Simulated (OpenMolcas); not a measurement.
**Single-point calculation of SiHF3 (part 1 of 2)**

System: SiHF3, SMILES [H][Si](F)(F)F.
Method: CASPT2/ANO-RCC-VDZP, DKH2 (OpenMolcas 26.06).

Some settings of this run were made unusual or wrong on purpose. The geometry comes from this level: GFN2-xTB.

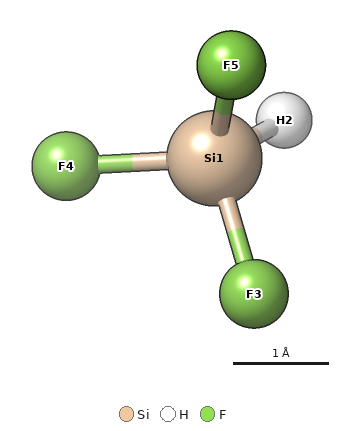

**Figure 1.** The input geometry (ball-and-stick view, seen at a tilt; atoms are numbered from 1 in the order of the input). Bond lengths as drawn: F–Si 1.58 Å and H–Si 1.43 Å.

## Input file
```
>>> EXPORT MOLCAS_PRINT=2

&GATEWAY
 Coord
 5
 angstrom
 Si       0.000340      -0.000830       0.089700
 H        0.013020      -0.018610       1.516860
 F        1.447640       0.010870      -0.544430
 F       -0.734060       1.260040      -0.516490
 F       -0.726940      -1.251460      -0.545640
 Basis = ANO-RCC-VDZP
 Group = NoSym

&SEWARD

&RASSCF
 FileOrb = $CurrDir/step2.RasOrb
 Spin = 1
 Nactel = 4 0 0
 Inactive = 19
 Ras2 = 4
 OrbListing = Nothing
 Electrons=6

&CASPT2
```

Run on 1 thread of Intel Xeon (Granite Rapids), 128 GiB of memory available, shared host.

Command:
```bash
export MOLCAS_MEM=1860
pymolcas step17.inp > step17.log
```

## Output
```
--- Start Module: gateway ---

                                              &GATEWAY

                       available to each process: 1.9 GB of memory, 1 thread

++    Symmetry information:
      ---------------------

                    Character Table for C1

                             E
                    a        1  x, y, xy, Rz, z, xz, Ry, yz, Rx, I
--

++    Basis set information:
      ----------------------

      Basis set label: SI.ANO-RCC...4S3P1D.

      Electronic valence basis set:
      ------------------
      Associated Effective Charge  14.000000 au
      Associated Actual Charge     14.000000 au
      Nuclear Model: Point charge

      Shell  nPrim  nBasis  Cartesian Spherical Contaminant
         s      17       4        X
         p      12       3        X
         d       5       1                 X

      Basis set label: H.ANO-RCC...2S1P.

      Electronic valence basis set:
      ------------------
      Associated Effective Charge   1.000000 au
      Associated Actual Charge      1.000000 au
      Nuclear Model: Point charge

      Shell  nPrim  nBasis  Cartesian Spherical Contaminant
         s       8       2        X
         p       4       1        X

      Basis set label: F.ANO-RCC...3S2P1D.

      Electronic valence basis set:
      ------------------
      Associated Effective Charge   9.000000 au
      Associated Actual Charge      9.000000 au
      Nuclear Model: Point charge

      Shell  nPrim  nBasis  Cartesian Spherical Contaminant
         s      14       3        X
         p       9       2        X
         d       4       1                 X
--

++    Molecular structure info:
      -------------------------

                    ************************************************
                    **** Cartesian Coordinates / bohr, angstrom ****
                    ************************************************

     Center  Label                x              y              z                     x              y              z
        1      SI1              0.000643      -0.001568       0.169508              0.000340      -0.000830       0.089700
        2      H2               0.024604      -0.035168       2.866450              0.013020      -0.018610       1.516860
        3      F3               2.735643       0.020541      -1.028824              1.447640       0.010870      -0.544430
        4      F4              -1.387172       2.381131      -0.976025             -0.734060       1.260040      -0.516490
        5      F5              -1.373718      -2.364917      -1.031110             -0.726940      -1.251460      -0.545640

                    ***************************************
                    *    InterNuclear Distances / bohr    *
                    ***************************************

               1 SI1           2 H2            3 F3            4 F4            5 F5
    1 SI1      0.000000
    2 H2       2.697257        0.000000
    3 F3       2.986087        4.746155        0.000000
    4 F4       2.985889        4.753548        4.751082        0.000000
    5 F5       2.985928        4.751211        4.751553        4.746386        0.000000

                    *******************************************
                    *    InterNuclear Distances / angstrom    *
                    *******************************************

               1 SI1           2 H2            3 F3            4 F4            5 F5
    1 SI1      0.000000
    2 H2       1.427327        0.000000
    3 F3       1.580169        2.511557        0.000000
    4 F4       1.580064        2.515469        2.514164        0.000000
    5 F5       1.580085        2.514233        2.514414        2.511679        0.000000

                    **************************************
                    *    Valence Bond Angles / degree    *
                    **************************************
                          Atom centers                 Phi
                      2 H2       1 SI1      3 F3       113.15
                      2 H2       1 SI1      4 F4       113.43
                      2 H2       1 SI1      5 F5       113.35
                      3 F3       1 SI1      4 F4       105.42
                      3 F3       1 SI1      5 F5       105.43
                      4 F4       1 SI1      5 F5       105.27
--

            Nuclear Potential Energy            188.62784657 au

--- Stop Module: gateway /rc=_RC_ALL_IS_WELL_ ---

--- Start Module: seward ---

                                              &SEWARD

                       available to each process: 1.9 GB of memory, 1 thread

               SEWARD will generate:
                  Multipole Moment integrals up to order  2
                  Kinetic Energy integrals
                  Nuclear Attraction integrals (point charge)
                  One-Electron Hamiltonian integrals
                  Velocity integrals
                  Relativistic Douglas-Kroll-Hess integrals:
                    - Parametrization         : EXP
                    - DKH order of Hamiltonian: 2
                    - DKH order of Properties : 0
                         - multipole moment operators
                         - electric potential operators
                         - contact operators
                  Orbital angular momentum around ( -0.0051   0.0072  -0.5821 )
                  Velocity quadrupole around ( -0.0051   0.0072  -0.5821 )
                  Atomic mean-field integrals
                  Two-Electron Repulsion integrals

                   Integrals are discarded if absolute value <: 1.00E-14
                   Integral cutoff threshold is set to       <: 1.00E-16

            Nuclear Potential Energy            188.62784657 au

      Basis set specifications :
      Symmetry species         a
      Basis functions           65

--- Stop Module: seward /rc=_RC_ALL_IS_WELL_ ---
--- Module seward spent 3 seconds ---

--- Start Module: rasscf ---

                                              &RASSCF

                       available to each process: 1.9 GB of memory, 1 thread

      Header of the ONEINT file:
      --------------------------

      OrdInt status: non-squared

      Cartesian coordinates in angstrom:
      -----------------------------------------------------
      No.  Label        X            Y            Z
      -----------------------------------------------------
       1   SI1        0.00034000  -0.00083000   0.08970000
       2   H2         0.01302000  -0.01861000   1.51686000
       3   F3         1.44764000   0.01087000  -0.54443000
       4   F4        -0.73406000   1.26004000  -0.51649000
       5   F5        -0.72694000  -1.25146000  -0.54564000
      -----------------------------------------------------
      Nuclear repulsion energy =  188.62784657

++    Wave function specifications:
      -----------------------------

      Number of closed shell electrons          38
      Number of electrons in active shells       4
      Max number of holes in RAS1 space          0
      Max nr of electrons in RAS3 space          0
      Number of inactive orbitals               19
      Number of active orbitals                  4
      Number of secondary orbitals              42
      Spin quantum number                      0.0
      State symmetry                             1
--

++    Orbital specifications:
      -----------------------

      Symmetry species                           1
                                                 a
      Frozen orbitals                            0
      Inactive orbitals                         19
      Active orbitals                            4
      RAS1 orbitals                              0
      RAS2 orbitals                              4
      RAS3 orbitals                              0
      Secondary orbitals                        42
      Deleted orbitals                           0
      Number of basis functions                 65
--

++    CI expansion specifications:
      ----------------------------

      Number of CSFs                            20
      Number of spin combinations               21
      Number of determinants                    36
      Number of root(s) required                 1
      Root chosen for geometry opt.              1
      CI root used                               1

      highest root included in the CI            1
      max. size of the explicit Hamiltonian     20
--

++    Optimization specifications:
      ----------------------------

      RASSCF algorithm: Conventional
      Maximum number of macro iterations       200
      Maximum number of SX iterations          100
      Threshold for RASSCF energy            1.000E-08
      Threshold for max MO rotation          1.000E-01
      Threshold for max BLB element          1.000E-04
      Level shift parameter                  5.000E-01
      Make Quasi-Newton update
--

      The MO-coefficients are taken from the file:
      step2.RasOrb
      Title: RASSCF average (pseudo-natural) orbitals

      Total molecular charge    0.00

      ************************************************************************************************************************
      *                                            Wave function control section                                             *
      ************************************************************************************************************************

                                         RASSCF iterations: Energy and convergence statistics
                                         ----------------------------------------------------

          iter iter root      energy       change     param      element    value   shift minimum  type update hh:mm:ss
 Nr of preliminary CI iterations:   1
        1   1    4    1  -589.03816825    0.00E+00  -2.28E-05   17  22 1 -2.91E-06   0.00   0.00    SX    NO    0:00:00
        2   1    4    1  -589.03816825   -2.87E-10   6.64E-06   17  22 1 -1.33E-06   0.00   0.00    SX    NO    0:00:00
        3   1    3    1  -589.03816825   -5.47E-11   4.56E-06   14  41 1  6.63E-07   0.00   0.00    SX    NO    0:00:00
        4   1    3    1  -589.03816825   -2.02E-11  -3.93E-06   11  48 1 -4.18E-07   0.00   0.00    SX    NO    0:00:00
      Convergence after  4 iterations
        5   1    3    1  -589.03816825   -1.09E-11  -3.93E-06   14  41 1  3.05E-07   0.00   0.00    SX    NO    0:00:00
```

Timing: the OpenMolcas run behind this (5 atoms in its input) took 6 s (wall time) on one thread of Intel Xeon 6975P-C (Granite Rapids). The machine was shared, so the time is rough.
